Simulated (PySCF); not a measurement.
# C3H11NSi: what the fields show

The calculation's input:

```
{"job": {"kind": "nmr", "xc": "PBE0", "basis": "pcSseg-1"}, "charge": 0, "multiplicity": 1}
C      2.244120    -0.099489    -0.503317
Si     0.873089    -0.447308     0.756170
N     -0.644202    -0.120112     0.011323
C     -0.862564     1.018122    -0.846802
C     -1.865057    -0.570080     0.628871
H      3.169442    -0.558853    -0.171880
H      2.436013     0.962892    -0.619892
H      2.006179    -0.506627    -1.481224
H      0.818003    -1.871373     1.105912
H      1.161478     0.330703     1.979847
H      0.069118     1.308110    -1.323427
H     -1.254641     1.879193    -0.290128
H     -1.589752     0.761926    -1.623831
H     -2.292913     0.192262     1.291886
H     -2.606051    -0.807173    -0.140230
H     -1.669861    -1.463249     1.215310
```

Launched as:

```sh
OMP_NUM_THREADS=1 python probes_run.py task.json out
```

Geometry: GFN2-xTB.

All numbers below come from PBE0/pcSseg-1, SCF density, gas phase, non-relativistic in PySCF.

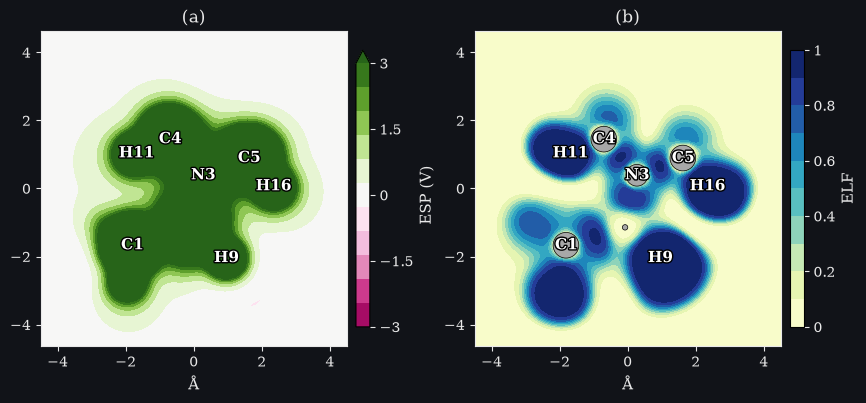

Figure 1. (a) molecular electrostatic potential; (b) ELF on the plane of atoms N3, C5 and H16. Grey discs cover the atomic cores in the ELF map.

Question: What do the fields say about this system?

Answer:
- Atoms in the plane: C, N and H.
- C–N (1.44 Å): the ELF peaks at about 0.90 between the atoms, as expected for a covalent bond.
- C–H (1.09 Å): the ELF climbs to about 1 towards the hydrogen, as it does in any bond to H; a covalent bond by its length.
- The potential has no marked negative region in this plane.

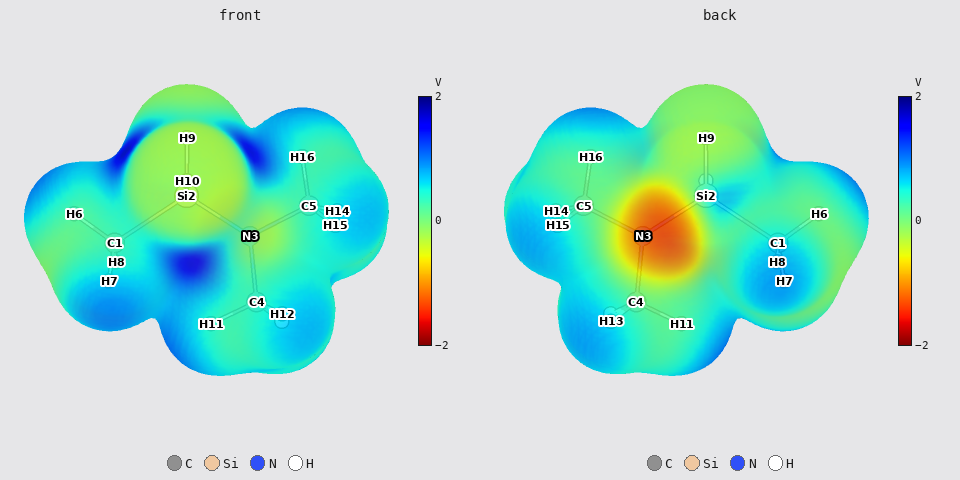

Figure 2. The molecular electrostatic potential painted on the density surface at 0.004 e/bohr³, seen from the front and from behind; red is negative and blue positive.

Question: Which sites attract a positive test charge, and which a negative one?

Answer: A positive charge is drawn to the negative regions and a negative charge to the positive ones. The most negative region (about −1.3 V) lies over N3, the most positive (about +1.6 V) over Si2. N3 is a likely acceptor of a hydrogen bond.

Question: What dipole moment does the calculation give?

Answer: Its dipole moment is 0.77 D.

Run time: the PBE0/pcSseg-1 NMR shielding run behind this (16 atoms in its input) took 94 s (wall time) on one thread of Intel Xeon at 2.5 GHz, with a peak memory of 0.71 GiB. The host was shared with other jobs.
